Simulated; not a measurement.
# One crystal, many levels of theory: BiAs (buckled honeycomb monolayer), part 2 of 2

What gap does each level of theory give for BiAs (buckled honeycomb monolayer), and in what time?

Density functionals, hybrids and G0W0, plane waves, PAW. Known limits of the many-body steps: finite bands, screening cutoff and k mesh; no spin-orbit coupling in G0W0; screening cutoff under 40 eV in some runs; crude mesh.

So far. Step 6 (PBE0 on the 3×3×1 mesh): Over mesh and listed points the gap is 2.543 eV, direct, at k = Γ. PBE0 against HSE06: 2.543 − 1.845 = +0.698 eV, with the same mesh, files and cutoff, and both edges at the same k points. Step 7 (G0W0@PBEsol, 6×6×1 mesh, 682 empty bands, screening to …): Over 6 of 7 irreducible mesh points the G0W0 gap is 1.830 eV, direct, at k = Γ. The PBEsol gap of this run on the mesh is 1.118 eV.

In doubt: masses and optical values from hybrid runs of this build are listed as unsure, which bears on the screening that GW takes from such a start.

### Step 8. G0W0@HSE06, 6×6×1 mesh, 317 empty bands, screening to 54 eV, PAW set soft_1 files

This step: G0W0 on HSE06, plane waves, PAW; PAW set soft_1.

File input.yaml:

```yaml
crystal:
  lattice:
    - [3.9304314177, 0.0, 0.0]
    - [-1.9652157088, 3.4038534556, 0.0]
    - [0.0, 0.0, 26.3]
  atoms:
    - { symbol: As, position: [0.3333333333, 0.6666666667, 0.4706278333] }
    - { symbol: Bi, position: [0.6666666667, 0.3333333333, 0.5293721667] }
  periodic: [true, true, false]
kpoints:
  mp_grid: { grid: [6, 6, 1] }
hamiltonian:
  xc: hse06
  pseudopotentials: { kind: paw, paw: { folder: soft_1 } }
scf:
  occupations: { method: fixed }
gw:
  n_empty_bands: 317
  ecut_chi: 54.0
  qp_bands: [v2, c2]
  qp_kpoints: band_edges
  screening: { model: contour_deformation }
```

The run is started by

```
$ dft run input.yaml --threads 4 --pin off --max-ram 17510MiB --backend cpu --events-out ev --progress --plain --runs-dir out
```

Numbers of over 12 decimals in the logs are rounded to 6 here.

Log:

```text
[...]
Crystal: 2 atoms, lattice volume = 351.858 Å³
Basis set: ecut = 420 eV, 6951 PW (Γ)
Bands: 19, of which v1, the nominal top of the filled ones, is band 15 counted from 1 (14 counted from 0)
Symmetry: 6 space group operations
[...]
k-points: 7 of 36 (time reversal used)
[...]
1    16     -2.7526    -8.4321    -2.8229   -11.6734  0.7553    -2.3277    -2.3341  root
     1    17     -1.2475    -6.9864    -2.8911   -10.2012  0.7512    -0.9147    -0.9237  root
[...]
6    14     -7.3821   -15.0227     1.7469   -13.1888  0.6970    -7.4694    -7.4690  root
     6    15     -7.2081   -14.9290     1.5684   -13.2142  0.7165    -7.3553    -7.3543  root
     6    16     -2.9151    -7.1806    -2.8196   -10.3264  0.7516    -2.5852    -2.5890  root
     6    17     -0.9218    -7.0073    -3.3533   -10.6409  0.7185    -0.6370    -0.6416  root
[key lines of the parts left out:]
Free energy (F): -17259.866040 eV
Fermi energy:    -5.075457 eV
```

Run time: 2.5 min. Hardware: 4 threads of Intel Xeon 6975P-C (Granite Rapids), shared host; peak memory 4.8 GiB; 9.2 min of CPU time.

This step gave:

```
bands summed                                    : 332
plane waves in the screening matrix             : 337
G0W0 gap over the corrected points              : 2.167 eV
k of the valence top                            : 0, 0, 0
k of the conduction bottom                      : 0, 0.3333, 0
starting gap on the mesh                        : 1.742 eV
Z at the valence top                            : 0.7435
Z at the conduction bottom                      : 0.7583
least direct G0W0 gap over the corrected points : 2.232 eV
```

Over 6 of 7 irreducible mesh points the G0W0 gap is 2.167 eV, from k = Γ to k = (0.000, 0.333, 0.000). The HSE06 gap of this run on the mesh is 1.742 eV. Other states bound it: the two that bound the G0W0 gap lie 1.773 eV apart in HSE06, so state for state the correction is 2.167 − 1.773 = +0.394 eV, while gap against gap it is 2.167 − 1.742 = +0.425 eV. G0W0@HSE06 against G0W0@PBEsol with 332 bands (a further run, in the table below): 2.167 − 1.739 = +0.428 eV, with the same mesh, files and cutoffs, and both edges at the same k points.

### Step 9. Gap and time by level

Each gap is the least one over the points named; times are wall times on shared hosts, not benchmarks. A G0W0 time includes the run's own self-consistent start. Runs with listed points see these and the mesh alone, so an edge that moves elsewhere is missed. Rows marked * are further runs, not shown as steps, whose inputs differ from the G0W0 step on the same start in the columns given; solver thresholds can differ too.

```csv
level,mesh,"files, cutoff","bands summed, screening",points,gap (eV),valence top,conduction bottom,least direct gap (eV),time
PBEsol,6×6×1,"soft_1 PAW, 420 eV",-,mesh and path,1.118,Γ,Γ,1.118,2.1 s
PBEsol+SOC,6×6×1,"soft_1 PAW, 420 eV",-,mesh and path,0.748,Γ,"(0.300, 0.000, 0.000)",0.758,10 s
r2SCAN,6×6×1,"soft_1 PAW, 500 eV",-,mesh and listed points,1.517,Γ,Γ,1.517,3.5 s
HSE06,3×3×1,"soft_1 PAW, 420 eV",-,mesh and listed points,1.845,Γ,Γ,1.845,12 s
PBE0,3×3×1,"soft_1 PAW, 420 eV",-,mesh and listed points,2.543,Γ,Γ,2.543,11 s
G0W0@PBEsol*,6×6×1,"soft_1 PAW, 420 eV","127, 27 eV",6 of 7 irreducible mesh points,1.569,Γ,"(0.000, 0.333, 0.000)",1.604,11 s
G0W0@PBEsol*,6×6×1,"soft_1 PAW, 420 eV","332, 54 eV",6 of 7 irreducible mesh points,1.739,Γ,"(0.000, 0.333, 0.000)",1.755,46 s
G0W0@PBEsol,6×6×1,"soft_1 PAW, 420 eV","697, 90 eV",6 of 7 irreducible mesh points,1.830,Γ,Γ,1.830,3.6 min
G0W0@PBEsol*,6×6×1,"soft_1 PAW, 420 eV","1268, 135 eV",6 of 7 irreducible mesh points,1.835,Γ,Γ,1.835,16 min
G0W0@PBEsol*,3×3×1,"soft_1 PAW, 420 eV","332, 54 eV",2 of 3 irreducible mesh points,1.333,Γ,"(0.000, 0.333, 0.000)",1.369,12 s
G0W0@HSE06,6×6×1,"soft_1 PAW, 420 eV","332, 54 eV",6 of 7 irreducible mesh points,2.167,Γ,"(0.000, 0.333, 0.000)",2.232,2.5 min
```

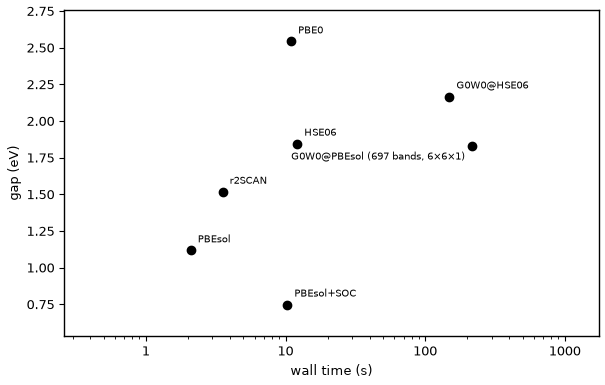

Gap against wall time for the runs shown as steps.

### Step 10. Results

* PBEsol, over mesh and path: 1.118 eV
* PBEsol+SOC, over mesh and path: 0.748 eV
* r2SCAN, over mesh and listed points: 1.517 eV
* HSE06, over mesh and listed points: 1.845 eV
* PBE0, over mesh and listed points: 2.543 eV
* G0W0@PBEsol (697 bands, 6×6×1), over 6 of 7 irreducible mesh points: 1.830 eV
* G0W0@HSE06, over 6 of 7 irreducible mesh points: 2.167 eV
* known limits: finite bands, screening cutoff and k mesh; no spin-orbit coupling in G0W0; screening cutoff under 40 eV in some runs; crude mesh

What this shows: The rows run from 0.748 eV (PBEsol+SOC) to 2.543 eV (PBE0). They differ in mesh, plane-wave cutoff, bands and screening cutoff of G0W0 and the points over which the gap was sought as well as in level, so only pairs that share these are like for like. PBE0 against HSE06: 2.543 − 1.845 = +0.698 eV, with the same mesh, files and cutoff, and both edges at the same k points. G0W0@HSE06 against G0W0@PBEsol with 332 bands: 2.167 − 1.739 = +0.428 eV, with the same mesh, files and cutoffs, and both edges at the same k points. G0W0@PBEsol (697 bands, 6×6×1) moves the gap of its own start on the mesh by 1.830 − 1.118 = +0.712 eV, between the same two levels. Both edges that PBEsol shows over mesh and path lie at k points where levels were corrected. Levels at other points were not corrected, so a lower G0W0 gap elsewhere in the zone is not ruled out. G0W0@HSE06 moves the gap of its own start on the mesh by 2.167 − 1.742 = +0.425 eV, with other states at the edges (they lie 1.773 eV apart at the start). Both edges that HSE06 shows over mesh and listed points lie at k points where levels were corrected. G0W0 has the conduction bottom at another k point than that. Levels at other points were not corrected, so a lower G0W0 gap elsewhere in the zone is not ruled out. What spin-orbit coupling does to the G0W0 levels was not computed, so no sum with the G0W0 gap is formed. For G0W0@PBEsol: from 127 bands and 27 eV to 1268 bands and 135 eV the gap moves by 1.835 − 1.569 = +0.266 eV (rung by rung 1.569, 1.739, 1.830, 1.835 eV); bands and screening cutoff rise together, so their parts are not told apart. The states that bound the gap change along the series, so no limit is drawn and it is not known. The other G0W0 rows are shown at one basis each (332 bands), so their distance from the limit is not known here. With the 3×3×1 mesh in place of the 6×6×1 mesh and all else as in the G0W0@PBEsol row with 332 bands, the gap differs by 1.333 − 1.739 = −0.406 eV, and that of the start by 1.050 − 1.118 = −0.068 eV. The G0W0 runs are scalar-relativistic. G0W0 is shown with one set of atomic data (soft_1 PAW), so the error from the files is not known here. A screening cutoff under 40 eV is crude: G0W0@PBEsol with 127 bands at 27 eV. The 3×3×1 mesh is crude for this cell: the images of its supercell lie only 12 Å apart.

[Paths, hosts, dates, memory and timing lines, banners, echoed tables and standing remarks are left out of the program output.]

[Logs are printed without paths, hosts, clocks, repeated set-up lines and the standing remarks that a program may print on its own settings, such as how far it seeks lower states.]

[Runs of the session that timed out or met a known fault of the program may be left out.]

[Cells called generated may have been cut or substituted from an entry of the Crystallography Open Database or the Materials Project.]

[Hosts, paths, dates, database ids (printed as entryN), source tags and the programs' standing remarks are cut or masked in the printed files.]
